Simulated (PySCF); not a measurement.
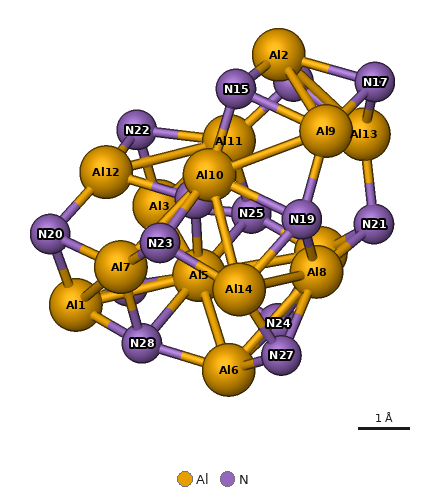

*The structure (ball-and-stick view, seen at a tilt; atoms are numbered from 1 in the order of the input). Sticks mark near contacts.*

Bond lengths as drawn: Al–Al 2.49 to 2.63 Å and Al–N 1.78 to 2.19 Å.

**Run report: Al$_{14}$N$_{14}$, NMR shielding calculation**

System: Al$_{14}$N$_{14}$.
Method: GIAO revPBE/pcSseg-1 NMR shielding, non-relativistic, IEF-PCM toluene (PySCF 2.14.0).

The geometry comes from this level: GFN2-xTB. Figures and captions count atoms from 1; the log counts them from 0 in places.

The program's output
```
final grid: 281200 points
cycle   1  E = -4155.6095162444  dE =  1.286e+01  |g| = 4.719e+00  |ddm| = 9.375e+00
cycle   2  E = -4130.6558257711  dE =  2.495e+01  |g| = 8.932e+00  |ddm| = 1.494e+02
cycle   3  E = -4159.3174343507  dE = -2.866e+01  |g| = 1.954e+00  |ddm| = 1.478e+02
cycle   4  E = -4159.3562150682  dE = -3.878e-02  |g| = 2.125e+00  |ddm| = 8.950e+00
cycle   5  E = -4160.2679684421  dE = -9.118e-01  |g| = 1.041e+00  |ddm| = 4.355e+00
cycle   6  E = -4160.4971547059  dE = -2.292e-01  |g| = 1.533e-01  |ddm| = 1.507e+00
cycle   7  E = -4160.4906788659  dE =  6.476e-03  |g| = 2.209e-01  |ddm| = 4.932e-01
cycle   8  E = -4160.5019764263  dE = -1.130e-02  |g| = 3.278e-02  |ddm| = 3.315e-01
cycle   9  E = -4160.5021285984  dE = -1.522e-04  |g| = 2.198e-02  |ddm| = 8.686e-02
cycle  10  E = -4160.5022051629  dE = -7.656e-05  |g| = 1.204e-02  |ddm| = 4.528e-02
cycle  11  E = -4160.5022421535  dE = -3.699e-05  |g| = 3.660e-03  |ddm| = 2.696e-02
cycle  12  E = -4160.5022443543  dE = -2.201e-06  |g| = 1.850e-03  |ddm| = 7.586e-03
cycle  13  E = -4160.5022453526  dE = -9.984e-07  |g| = 1.174e-03  |ddm| = 3.991e-03
cycle  14  E = -4160.5022461903  dE = -8.377e-07  |g| = 2.588e-04  |ddm| = 2.596e-03
cycle  15  E = -4160.5022465311  dE = -3.408e-07  |g| = 2.255e-04  |ddm| = 6.472e-04
cycle  16  E = -4160.5022448086  dE =  1.722e-06  |g| = 9.834e-05  |ddm| = 3.938e-04
converged SCF energy = -4160.5022448086

GIAO shielding tensors (ppm)
atom      isotropic    diamagn.    paramagn.     s11        s22        s33       span
  0 Al     421.732     808.607    -386.875    336.272    427.344    501.578    165.306
  1 Al     381.818     809.181    -427.363    269.805    392.267    483.381    213.576
  2 Al     427.191     809.101    -381.910    357.813    430.622    493.139    135.325
  3 Al     417.016     815.172    -398.156    328.538    419.486    503.023    174.485
  4 Al     492.863     815.680    -322.817    406.459    517.836    554.295    147.836
  5 Al     427.792     812.485    -384.692    347.276    418.918    517.183    169.907
  6 Al     436.971     813.521    -376.549    379.640    402.981    528.293    148.653
  7 Al     450.765     810.298    -359.533    385.296    437.276    529.724    144.428
  8 Al     404.294     808.873    -404.579    308.571    419.569    484.742    176.171
  9 Al     458.481     814.163    -355.683    400.147    455.372    519.924    119.777
 10 Al     455.247     814.554    -359.308    392.392    434.610    538.738    146.346
 11 Al     404.754     812.538    -407.783    256.989    386.741    570.533    313.544
 12 Al     390.903     810.190    -419.287    335.349    387.606    449.754    114.405
 13 Al     401.008     810.293    -409.285    289.752    390.698    522.573    232.821
 14 N      102.550     339.474    -236.923     49.664     89.074    168.913    119.249
 15 N      124.230     351.151    -226.922    110.514    121.410    140.765     30.252
 16 N       47.263     338.700    -291.437    -53.162     57.972    136.979    190.141
 17 N       34.792     347.865    -313.073    -79.332     41.106    142.601    221.933
 18 N      109.174     351.484    -242.310     59.339    120.227    147.956     88.617
 19 N      101.071     337.395    -236.324     14.380    123.660    165.171    150.791
 20 N      145.900     351.944    -206.044     98.942    150.504    188.254     89.313
 21 N       93.279     336.135    -242.857    -12.087    128.024    163.899    175.987
 22 N      144.520     339.916    -195.396     80.337    161.144    192.078    111.741
 23 N      138.665     353.357    -214.691     95.596    140.641    179.759     84.163
 24 N      137.094     350.043    -212.949     87.149    155.036    169.096     81.948
 25 N      132.512     345.323    -212.810     61.005    147.939    188.593    127.589
 26 N       86.820     340.000    -253.180     14.678    109.417    136.364    121.686
 27 N      122.182     352.138    -229.956     68.703    142.558    155.286     86.583
```

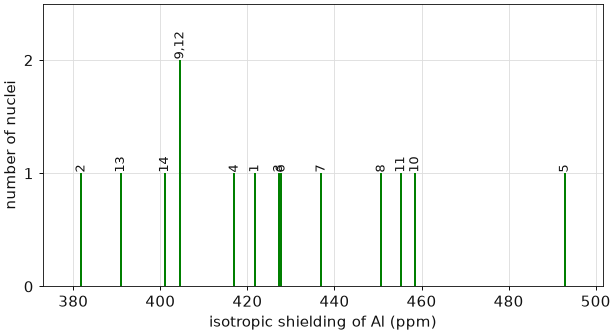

*Isotropic shieldings of the aluminium nuclei in this fixed geometry, labelled by atom number; shielding grows to the right, so chemical shift grows to the left.*

The least shielded is Al2 (381.8 ppm), the most shielded Al5 (492.9 ppm).

This output came from the following input.

Input file
```
{"job": {"kind": "nmr", "basis": "pcSseg-1", "pop": false, "xc": "revPBE", "solvent": "toluene", "scf": {"guess": "atom"}}, "charge": 0, "multiplicity": 1}
Al    -1.518569     3.140489    -1.088853
Al     2.067243    -1.112570     2.492042
Al     1.749193     2.692468    -1.312960
Al     1.424075    -0.787486    -2.163690
Al    -0.165097     1.043100    -1.420412
Al    -2.260998    -0.279132    -2.054007
Al    -2.181850     1.321440     0.531597
Al    -0.549131    -1.917329    -0.916289
Al     0.269578    -2.788163     2.096236
Al    -0.738493    -0.474803     1.751849
Al     1.986497     0.712754     0.247890
Al     0.193373     2.499425     0.932767
Al     2.260131    -2.208830     0.269633
Al    -2.684906    -1.515872     0.458909
N      0.356523    -1.051412     3.076936
N      0.019635     0.601228     0.435256
N      2.025313    -3.080724     1.869988
N      0.050833     2.902412    -1.947299
N     -1.003706    -2.364984     0.871765
N     -1.518688     3.102601     0.773449
N      1.283137    -2.341642    -1.237921
N      1.946026     2.675054     0.519661
N     -2.608972    -0.078745     1.576100
N     -0.429494    -0.501325    -2.414212
N      2.004832     0.853865    -1.675614
N      2.964850    -0.577960     0.997363
N     -2.633746    -1.861030    -1.308176
N     -2.320128     1.413687    -1.353682
```

The first line tells a small driver script what to run in PySCF; the rest is the geometry in Å.

Launched with:
```bash
OMP_NUM_THREADS=2 python <driver script> task.json out
```

Key numbers

| quantity | value |
| --- | --- |
| outcome | converged |
| total energy | −4160.502245 hartree |
| HOMO | −5.30 eV |
| LUMO | −3.45 eV |
| dipole moment | 5.43 D |
| isotropic shielding, Al | 381.8 to 492.9 ppm |
| isotropic shielding, N | 34.8 to 145.9 ppm |
| hardware | 2 CPU threads, shared host |
| wall time | 98 s (CPU time 3.2 min) |
| peak memory | 1.6 GiB |

Settings chosen away from the usual ones: revPBE/pcSseg-1; solvent toluene; guess atom.

Hardware: 2 threads of Intel Xeon Platinum 8259CL. The machine was shared with other jobs.
